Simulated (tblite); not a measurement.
**Geometry relaxation, with input and output: C₆H₉FSi (part 1 of 2)**

- system: C₆H₉FSi
- method: GFN2-xTB geometry optimisation, gas phase (tblite 0.8.0)

It belongs to a series of runs on one base structure; here: constitutional isomer.

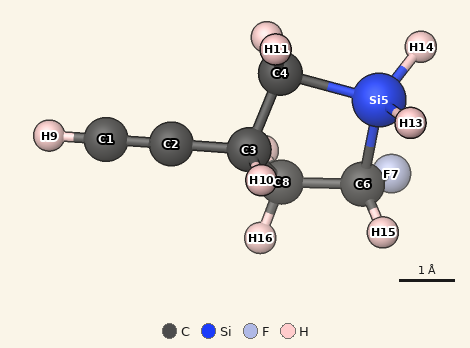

Figure 1. The structure as given in the input (ball-and-stick view, seen at an oblique angle; atoms are numbered from 1 in the order of the input).

The input:
```
{"job": {"kind": "relax", "xc": "GFN2-xTB", "basis": "xTB"}, "charge": 0, "multiplicity": 1}
C      2.766500     1.734500     0.261200
C      1.757300     1.088300     0.014600
C      0.564100     0.296700    -0.236600
C     -0.661800     1.146900     0.092500
Si    -1.916000    -0.279700     0.097600
C     -0.704400    -1.643200     0.539000
F     -1.052800    -2.131600     1.759100
C      0.567500    -0.859000     0.726100
H      3.643000     2.306200     0.455100
H      0.510500    -0.003200    -1.301300
H     -0.972700     1.831200    -0.696400
H     -0.653400     1.566100     1.106100
H     -2.398800    -0.552400    -1.260800
H     -2.950500    -0.116400     1.080400
H     -0.651100    -2.399500    -0.249400
H      1.440000    -1.500100     0.493800
H      0.705500    -0.472600     1.758600
```

The first line tells a small driver script what to run in tblite; the rest is the geometry in Å.

Machine: 1 CPU thread, shared host.

Launched with:
```bash
OMP_NUM_THREADS=1 python <driver script> task.json out
```

Log:
```
step      E/eV     max force
  0    -647.69211    2.935
  1    -647.75748    7.304
  2    -648.00908    1.266
  3    -648.07907    0.721
  4    -648.14809    0.564
  5    -648.16966    0.414
  6    -648.18071    0.195
  7    -648.18788    0.209
  8    -648.19364    0.264
  9    -648.19863    0.200
 10    -648.20228    0.160
 11    -648.20504    0.123
 12    -648.20745    0.175
 13    -648.20957    0.160
 14    -648.21109    0.100
 15    -648.21223    0.076
 16    -648.21341    0.086
 17    -648.21469    0.104
 18    -648.21575    0.073
 19    -648.21647    0.063
 20    -648.21702    0.070
 21    -648.21763    0.068
 22    -648.21828    0.074
 23    -648.21886    0.063
 24    -648.21939    0.075
 25    -648.22003    0.085
 26    -648.22087    0.074
 27    -648.22173    0.082
 28    -648.22243    0.073
 29    -648.22301    0.076
 30    -648.22369    0.086
 31    -648.22453    0.089
 32    -648.22526    0.068
 33    -648.22572    0.050
 34    -648.22603    0.045
 35    -648.22639    0.054
 36    -648.22682    0.064
 37    -648.22725    0.050
 38    -648.22762    0.058
 39    -648.22803    0.056
 40    -648.22857    0.081
 41    -648.22921    0.079
 42    -648.22971    0.044
 43    -648.23003    0.045
 44    -648.23029    0.044
 45    -648.23065    0.064
 46    -648.23108    0.067
 47    -648.23143    0.041
 48    -648.23164    0.026
 49    -648.23176    0.025
 50    -648.23186    0.025
 51    -648.23194    0.023
 52    -648.23203    0.027
 53    -648.23213    0.034
 54    -648.23230    0.040
 55    -648.23253    0.041
 56    -648.23279    0.044
 57    -648.23301    0.042
 58    -648.23321    0.047
 59    -648.23342    0.044
 60    -648.23367    0.043
 61    -648.23393    0.043
 62    -648.23418    0.053
 63    -648.23442    0.057
 64    -648.23463    0.039
 65    -648.23478    0.031
 66    -648.23487    0.028
 67    -648.23494    0.029
 68    -648.23501    0.027
 69    -648.23508    0.021
 70    -648.23514    0.015
 71    -648.23517    0.013
 72    -648.23519    0.015
 73    -648.23522    0.013
 74    -648.23525    0.012
 75    -648.23528    0.013
 76    -648.23530    0.011
 77    -648.23532    0.009
```

Trajectory as extended XYZ (Å, eV, eV/Å), 28 of the 78 frames kept, from step=0 to step=77:
```
17
Properties=species:S:1:pos:R:3:forces:R:3 step=0 energy=-647.69211
C     2.7665    1.7345    0.2612   -1.8490  -1.1720  -0.5000
C     1.7573    1.0883    0.0146    2.5390   1.4630   0.1670
C     0.5641    0.2967   -0.2366    0.7100   1.5750  -0.0130
C    -0.6618    1.1469    0.0925   -1.2980  -0.9370  -0.1370
Si   -1.9160   -0.2797    0.0976   -1.2280   0.5640  -0.6330
C    -0.7044   -1.6432    0.5390   -0.0850   0.8740  -0.0610
F    -1.0528   -2.1316    1.7591   -0.3240  -1.2880   0.6510
C     0.5675   -0.8590    0.7261    1.6470  -0.8680  -0.3100
H     3.6430    2.3062    0.4551   -0.5080  -0.3030  -0.0680
H     0.5105   -0.0032   -1.3013    0.1780  -0.0730   0.4570
H    -0.9727    1.8312   -0.6964    0.5810   0.4200   0.4200
H    -0.6534    1.5661    1.1061    0.3960   0.3450  -0.5910
H    -2.3988   -0.5524   -1.2608   -0.1210   0.0640  -0.0280
H    -2.9505   -0.1164    1.0804   -0.3730  -0.0470   0.2830
H    -0.6511   -2.3995   -0.2494    0.2170  -0.4150   0.5950
H     1.4400   -1.5001    0.4938   -0.0970   0.1680   0.3160
H     0.7055   -0.4726    1.7586   -0.3860  -0.3690  -0.5500
17
Properties=species:S:1:pos:R:3:forces:R:3 step=3 energy=-648.07907
C     2.7678    1.7366    0.2593   -0.5380  -0.3080  -0.1700
C     1.7830    1.1031    0.0004    0.4820   0.5250  -0.1080
C     0.5875    0.3431   -0.2327   -0.2340  -0.1760   0.0830
C    -0.7020    1.1179    0.0877    0.0450   0.0230  -0.1150
Si   -1.9678   -0.2648    0.0778   -0.3660  -0.1700   0.0580
C    -0.7058   -1.6162    0.5449   -0.1140   0.0000   0.1920
F    -1.0620   -2.1806    1.7712    0.0830  -0.3330  -0.3120
C     0.6065   -0.8682    0.7119    0.0570  -0.0120  -0.2480
H     3.6227    2.2933    0.4527    0.3540   0.2060   0.0990
H     0.5220   -0.0024   -1.2790    0.2370   0.0900   0.2110
H    -0.9467    1.8509   -0.6773    0.3220   0.3050   0.1990
H    -0.6381    1.5802    1.0773    0.1050   0.1670  -0.3120
H    -2.4083   -0.5508   -1.2694   -0.2850  -0.0190  -0.3570
H    -2.9706   -0.1183    1.0946   -0.4130  -0.0150   0.2450
H    -0.6428   -2.4132   -0.2175    0.0740  -0.0060   0.5500
H     1.4565   -1.5079    0.5020    0.2540  -0.1000   0.0460
H     0.6913   -0.4907    1.7358   -0.0640  -0.1750  -0.0610
17
Properties=species:S:1:pos:R:3:forces:R:3 step=6 energy=-648.18071
C     2.7718    1.7441    0.2557    0.1020   0.1150  -0.0060
C     1.7856    1.1275   -0.0223   -0.1300   0.0760   0.0530
C     0.5852    0.3461   -0.2255    0.1000  -0.0450  -0.0310
C    -0.7124    1.1102    0.0760    0.0240   0.0400  -0.0300
Si   -2.0122   -0.2725    0.0765    0.0550   0.0360   0.0220
C    -0.7137   -1.6083    0.5582   -0.0150  -0.0880  -0.0250
F    -1.0566   -2.2264    1.7541    0.0570  -0.0480   0.0840
C     0.6157   -0.8747    0.6989   -0.0260  -0.0800   0.1130
H     3.6379    2.3008    0.4578    0.0040  -0.0070  -0.0240
H     0.5476    0.0039   -1.2619    0.0880  -0.0370  -0.1700
H    -0.9083    1.8863   -0.6575    0.1250   0.0960  -0.0790
H    -0.6247    1.6001    1.0448   -0.0120   0.0230   0.0500
H    -2.4393   -0.5512   -1.3000   -0.1630   0.0280   0.0850
H    -3.0154   -0.1212    1.1187   -0.1220  -0.0490  -0.0620
H    -0.6343   -2.4218   -0.1640   -0.0010  -0.1290  -0.0990
H     1.4824   -1.5179    0.5060   -0.1600   0.1030  -0.0180
H     0.6838   -0.5127    1.7243    0.0740  -0.0320   0.1370
17
Properties=species:S:1:pos:R:3:forces:R:3 step=9 energy=-648.19863
C     2.7747    1.7539    0.2512   -0.0730  -0.0050  -0.0380
C     1.7782    1.1458   -0.0176    0.0720  -0.0190   0.0810
C     0.5915    0.3408   -0.2282   -0.0440   0.0760   0.0160
C    -0.7082    1.1149    0.0688    0.0140   0.0020  -0.0170
Si   -2.0145   -0.2707    0.0803   -0.0090   0.0380  -0.0020
C    -0.7174   -1.6194    0.5587    0.0150  -0.0130   0.0330
F    -1.0477   -2.2412    1.7586    0.0050  -0.0100   0.0070
C     0.6103   -0.8799    0.7085   -0.0460   0.1830  -0.0660
H     3.6448    2.3043    0.4563   -0.0370   0.0090  -0.0330
H     0.5657    0.0015   -1.2750    0.0680   0.0060   0.1280
H    -0.8833    1.9038   -0.6626    0.0680  -0.0610  -0.0120
H    -0.6234    1.6057    1.0424    0.0090  -0.0610  -0.0590
H    -2.4682   -0.5474   -1.2940   -0.0920   0.0350   0.1650
H    -3.0397   -0.1286    1.1137    0.0260  -0.0420  -0.1390
H    -0.6330   -2.4378   -0.1636   -0.0160   0.0080  -0.0310
H     1.4719   -1.5114    0.5038    0.0530  -0.1040  -0.0170
H     0.6913   -0.5222    1.7385   -0.0120  -0.0410  -0.0170
17
Properties=species:S:1:pos:R:3:forces:R:3 step=11 energy=-648.20504
C     2.7739    1.7598    0.2474   -0.0220   0.0170  -0.0090
C     1.7766    1.1502   -0.0100    0.0160  -0.0650   0.0290
C     0.5928    0.3444   -0.2280   -0.0250   0.0060   0.0710
C    -0.7059    1.1167    0.0643   -0.0080  -0.0140  -0.0190
Si   -2.0142   -0.2670    0.0818    0.0550  -0.0320   0.0220
C    -0.7181   -1.6245    0.5601    0.0050   0.0750  -0.0160
F    -1.0434   -2.2476    1.7619    0.0150   0.0230  -0.0610
C     0.6074   -0.8738    0.7089    0.0530  -0.0940  -0.0330
H     3.6446    2.3061    0.4530    0.0090   0.0470  -0.0200
H     0.5779    0.0005   -1.2732    0.0420   0.0220   0.1140
H    -0.8684    1.9070   -0.6667    0.0050  -0.0400  -0.0290
H    -0.6225    1.6038    1.0387    0.0100  -0.0290  -0.0270
H    -2.4872   -0.5433   -1.2793   -0.0920   0.0130   0.0490
H    -3.0482   -0.1347    1.1016   -0.0060  -0.0120  -0.0520
H    -0.6338   -2.4441   -0.1668   -0.0150   0.1050   0.0600
H     1.4677   -1.5132    0.5019   -0.0030  -0.0150  -0.0030
H     0.6938   -0.5284    1.7440   -0.0400  -0.0070  -0.0750
17
Properties=species:S:1:pos:R:3:forces:R:3 step=14 energy=-648.21109
C     2.7720    1.7684    0.2433    0.0380   0.0360   0.0220
C     1.7783    1.1478    0.0015    0.0140  -0.0090   0.0330
C     0.5943    0.3459   -0.2195    0.0760  -0.0630   0.0140
C    -0.7045    1.1163    0.0589    0.0250  -0.0180   0.0180
Si   -2.0100   -0.2666    0.0847   -0.0340   0.0020  -0.0180
C    -0.7174   -1.6209    0.5603    0.0010   0.0150  -0.0080
F    -1.0382   -2.2507    1.7585   -0.0130   0.0270   0.0000
C     0.6088   -0.8769    0.7069    0.0270  -0.0690   0.0390
H     3.6443    2.3133    0.4468    0.0010   0.0450  -0.0250
H     0.5941    0.0019   -1.2600    0.0040  -0.0070  -0.0480
H    -0.8546    1.9054   -0.6747   -0.0380  -0.0270  -0.0320
H    -0.6209    1.5999    1.0327   -0.0180   0.0390   0.0310
H    -2.5169   -0.5382   -1.2608   -0.0590  -0.0130  -0.0420
H    -3.0576   -0.1416    1.0855   -0.0290   0.0120   0.0510
H    -0.6365   -2.4380   -0.1645   -0.0130   0.0360  -0.0410
H     1.4660   -1.5186    0.4990    0.0200  -0.0120  -0.0140
H     0.6917   -0.5354    1.7409   -0.0010   0.0060   0.0210
17
Properties=species:S:1:pos:R:3:forces:R:3 step=17 energy=-648.21469
C     2.7738    1.7770    0.2439   -0.0150  -0.0110   0.0090
C     1.7840    1.1449    0.0137    0.0560   0.0150   0.0120
C     0.6036    0.3390   -0.2128   -0.0220   0.0470  -0.0370
C    -0.6993    1.1132    0.0584    0.0130  -0.0190   0.0090
Si   -2.0125   -0.2657    0.0840   -0.0520   0.0350  -0.0100
C    -0.7172   -1.6168    0.5592   -0.0140  -0.0330   0.0020
F    -1.0378   -2.2480    1.7558   -0.0440  -0.0110   0.0130
C     0.6132   -0.8861    0.7100   -0.0180   0.1010  -0.0180
H     3.6452    2.3259    0.4395    0.0050   0.0510  -0.0120
H     0.6046    0.0019   -1.2573    0.0210  -0.0090   0.0020
H    -0.8523    1.8977   -0.6831    0.0080  -0.0700   0.0330
H    -0.6227    1.6028    1.0323   -0.0070   0.0110  -0.0430
H    -2.5430   -0.5373   -1.2556   -0.0060  -0.0050   0.0000
H    -3.0660   -0.1435    1.0833    0.0240   0.0150   0.0310
H    -0.6404   -2.4283   -0.1699   -0.0130  -0.0280  -0.0600
H     1.4691   -1.5254    0.4959    0.0260  -0.0520   0.0270
H     0.6906   -0.5392    1.7423    0.0390  -0.0370   0.0420
17
Properties=species:S:1:pos:R:3:forces:R:3 step=20 energy=-648.21702
C     2.7768    1.7841    0.2461    0.0150   0.0110   0.0060
C     1.7912    1.1435    0.0222   -0.0180   0.0110  -0.0290
C     0.6097    0.3388   -0.2108    0.0010  -0.0020   0.0240
C    -0.6957    1.1083    0.0585   -0.0190  -0.0070  -0.0160
Si   -2.0187   -0.2625    0.0830    0.0320  -0.0300   0.0200
C    -0.7189   -1.6162    0.5575   -0.0100   0.0080  -0.0240
F    -1.0425   -2.2477    1.7541   -0.0230  -0.0110  -0.0460
C     0.6158   -0.8869    0.7111   -0.0160  -0.0380   0.0040
H     3.6458    2.3407    0.4328   -0.0090   0.0300  -0.0010
H     0.6148    0.0011   -1.2556    0.0210   0.0070   0.0200
H    -0.8499    1.8859   -0.6865    0.0020   0.0040  -0.0230
H    -0.6245    1.6066    1.0275    0.0080  -0.0020  -0.0160
H    -2.5622   -0.5370   -1.2523    0.0180   0.0070   0.0200
H    -3.0695   -0.1426    1.0863    0.0370   0.0240   0.0250
H    -0.6447   -2.4242   -0.1789   -0.0080  -0.0020   0.0160
H     1.4711   -1.5334    0.4977   -0.0570   0.0210   0.0340
H     0.6944   -0.5464    1.7470    0.0260  -0.0300  -0.0150
17
Properties=species:S:1:pos:R:3:forces:R:3 step=23 energy=-648.21886
C     2.7794    1.7904    0.2485   -0.0100   0.0130  -0.0090
C     1.7958    1.1459    0.0248   -0.0290   0.0190   0.0130
C     0.6139    0.3387   -0.2064    0.0300  -0.0350   0.0160
C    -0.6949    1.1038    0.0560    0.0210   0.0260  -0.0190
Si   -2.0197   -0.2637    0.0852    0.0070   0.0110  -0.0010
C    -0.7219   -1.6160    0.5527    0.0020  -0.0060   0.0060
F    -1.0513   -2.2500    1.7456   -0.0150  -0.0310  -0.0100
C     0.6138   -0.8896    0.7124    0.0080  -0.0340   0.0230
H     3.6442    2.3579    0.4274   -0.0340  -0.0020  -0.0010
H     0.6265    0.0013   -1.2507    0.0030  -0.0050  -0.0010
H    -0.8477    1.8763   -0.6930   -0.0090   0.0350  -0.0520
H    -0.6247    1.6091    1.0204   -0.0010   0.0050   0.0170
H    -2.5733   -0.5357   -1.2460    0.0160   0.0050   0.0110
H    -3.0645   -0.1373    1.0937    0.0330   0.0190   0.0300
H    -0.6494   -2.4226   -0.1848    0.0110  -0.0030   0.0030
H     1.4651   -1.5389    0.5043    0.0090  -0.0270  -0.0370
H     0.7017   -0.5576    1.7495   -0.0420   0.0100   0.0110
17
Properties=species:S:1:pos:R:3:forces:R:3 step=26 energy=-648.22087
C     2.7790    1.7993    0.2493   -0.0560  -0.0030  -0.0190
C     1.7963    1.1512    0.0309    0.0130  -0.0210   0.0470
C     0.6217    0.3336   -0.1993   -0.0560   0.0340  -0.0340
C    -0.6903    1.1034    0.0496    0.0100   0.0090  -0.0020
Si   -2.0182   -0.2621    0.0881    0.0010   0.0590   0.0000
C    -0.7250   -1.6173    0.5485    0.0050  -0.0270   0.0240
F    -1.0640   -2.2583    1.7344   -0.0030  -0.0360   0.0280
C     0.6130   -0.8980    0.7172    0.0090   0.0500  -0.0220
H     3.6369    2.3779    0.4212   -0.0090   0.0090   0.0070
H     0.6405    0.0003   -1.2449    0.0010  -0.0310   0.0030
H    -0.8459    1.8704   -0.7086    0.0410  -0.0270   0.0330
H    -0.6250    1.6125    1.0141    0.0020   0.0120  -0.0440
H    -2.5830   -0.5332   -1.2369    0.0020   0.0000  -0.0110
H    -3.0520   -0.1277    1.1074    0.0330   0.0130   0.0220
H    -0.6526   -2.4210   -0.1914    0.0170  -0.0030  -0.0240
H     1.4597   -1.5503    0.5053    0.0420  -0.0410  -0.0270
H     0.7021   -0.5687    1.7547   -0.0500   0.0010   0.0210
17
Properties=species:S:1:pos:R:3:forces:R:3 step=29 energy=-648.22301
C     2.7737    1.8112    0.2481   -0.0220   0.0240  -0.0020
C     1.7952    1.1532    0.0427    0.0060  -0.0460   0.0160
C     0.6255    0.3308   -0.1944    0.0010  -0.0260   0.0000
C    -0.6851    1.1037    0.0419   -0.0110  -0.0240   0.0120
Si   -2.0161   -0.2549    0.0914    0.0000  -0.0380   0.0060
C    -0.7279   -1.6212    0.5462   -0.0060   0.0050  -0.0150
F    -1.0775   -2.2731    1.7245    0.0440   0.0080  -0.0060
C     0.6134   -0.9045    0.7204   -0.0280  -0.0180  -0.0070
H     3.6258    2.4000    0.4156   -0.0130   0.0000   0.0120
H     0.6558   -0.0052   -1.2385   -0.0130  -0.0240  -0.0140
H    -0.8377    1.8631   -0.7231    0.0460  -0.0040   0.0160
H    -0.6244    1.6192    1.0020    0.0140   0.0420  -0.0160
H    -2.5927   -0.5299   -1.2277   -0.0040   0.0080  -0.0040
H    -3.0334   -0.1146    1.1262    0.0170   0.0150   0.0150
H    -0.6536   -2.4195   -0.2005    0.0020   0.0200  -0.0100
H     1.4569   -1.5653    0.5032   -0.0270   0.0660   0.0250
H     0.6952   -0.5810    1.7615   -0.0060  -0.0090  -0.0280
17
Properties=species:S:1:pos:R:3:forces:R:3 step=31 energy=-648.22453
C     2.7667    1.8214    0.2468   -0.0090   0.0170   0.0100
C     1.7957    1.1488    0.0530    0.0060  -0.0160  -0.0260
C     0.6265    0.3271   -0.1922    0.0600  -0.0590   0.0290
C    -0.6825    1.1015    0.0383    0.0110  -0.0050   0.0030
Si   -2.0151   -0.2526    0.0941   -0.0200  -0.0570  -0.0010
C    -0.7304   -1.6238    0.5439   -0.0120   0.0120  -0.0300
F    -1.0816   -2.2824    1.7182    0.0520   0.0160  -0.0220
C     0.6107   -0.9085    0.7210   -0.0280  -0.0400   0.0210
H     3.6169    2.4145    0.4135   -0.0360  -0.0170   0.0120
H     0.6643   -0.0119   -1.2355   -0.0210   0.0010  -0.0050
H    -0.8267    1.8568   -0.7298    0.0100   0.0270  -0.0460
H    -0.6225    1.6281    0.9913    0.0200   0.0260   0.0320
H    -2.5993   -0.5270   -1.2225   -0.0050   0.0110   0.0120
H    -3.0188   -0.1043    1.1403   -0.0010   0.0110   0.0130
H    -0.6537   -2.4165   -0.2083   -0.0130   0.0040  -0.0090
H     1.4538   -1.5694    0.5039   -0.0210   0.0590   0.0290
H     0.6889   -0.5897    1.7635    0.0070   0.0110  -0.0200
17
Properties=species:S:1:pos:R:3:forces:R:3 step=34 energy=-648.22603
C     2.7572    1.8339    0.2465   -0.0100  -0.0100   0.0170
C     1.7976    1.1426    0.0622    0.0080  -0.0070  -0.0440
C     0.6316    0.3188   -0.1873   -0.0150   0.0150  -0.0080
C    -0.6773    1.0996    0.0340    0.0110   0.0150  -0.0070
Si   -2.0148   -0.2529    0.0975   -0.0010   0.0370   0.0050
C    -0.7341   -1.6267    0.5383    0.0080  -0.0080  -0.0070
F    -1.0823   -2.2918    1.7087    0.0190  -0.0160  -0.0050
C     0.6057   -0.9154    0.7237    0.0150   0.0180   0.0020
H     3.6036    2.4312    0.4119   -0.0140   0.0040   0.0180
H     0.6726   -0.0191   -1.2315   -0.0150   0.0020   0.0120
H    -0.8139    1.8500   -0.7426    0.0010  -0.0150  -0.0170
H    -0.6186    1.6391    0.9816    0.0190  -0.0190  -0.0020
H    -2.6087   -0.5226   -1.2146   -0.0160   0.0050   0.0060
H    -3.0020   -0.0916    1.1575   -0.0130  -0.0010   0.0050
H    -0.6558   -2.4130   -0.2195   -0.0170  -0.0160  -0.0180
H     1.4495   -1.5716    0.5075    0.0290  -0.0240   0.0250
H     0.6826   -0.5985    1.7657   -0.0090   0.0200   0.0170
17
Properties=species:S:1:pos:R:3:forces:R:3 step=37 energy=-648.22725
C     2.7485    1.8415    0.2501    0.0140  -0.0070   0.0140
C     1.8005    1.1367    0.0595   -0.0090   0.0080  -0.0060
C     0.6347    0.3137   -0.1847   -0.0270   0.0120  -0.0390
C    -0.6716    1.1005    0.0295   -0.0140  -0.0120  -0.0010
Si   -2.0151   -0.2479    0.1013    0.0270   0.0140   0.0190
C    -0.7352   -1.6294    0.5321    0.0200   0.0050   0.0180
F    -1.0778   -2.3017    1.7000   -0.0180  -0.0240  -0.0060
C     0.6047   -0.9190    0.7266    0.0190   0.0070  -0.0130
H     3.5903    2.4438    0.4150    0.0180   0.0240   0.0210
H     0.6749   -0.0243   -1.2272   -0.0120  -0.0310  -0.0370
H    -0.8040    1.8433   -0.7564    0.0010  -0.0200   0.0290
H    -0.6112    1.6444    0.9748    0.0090  -0.0030  -0.0280
H    -2.6192   -0.5178   -1.2068   -0.0130   0.0110   0.0190
H    -2.9928   -0.0825    1.1708   -0.0010  -0.0040  -0.0120
H    -0.6610   -2.4130   -0.2308    0.0030   0.0270   0.0050
H     1.4510   -1.5755    0.5162    0.0040  -0.0110   0.0250
H     0.6761   -0.6008    1.7695   -0.0210   0.0040  -0.0080
```

Run time: the GFN2-xTB geometry optimisation behind this (17 atoms in its input) took 0.92 s on one thread of Arm Neoverse N1, with a peak memory of 0.18 GiB. The machine was shared with other jobs, which can slow a run.
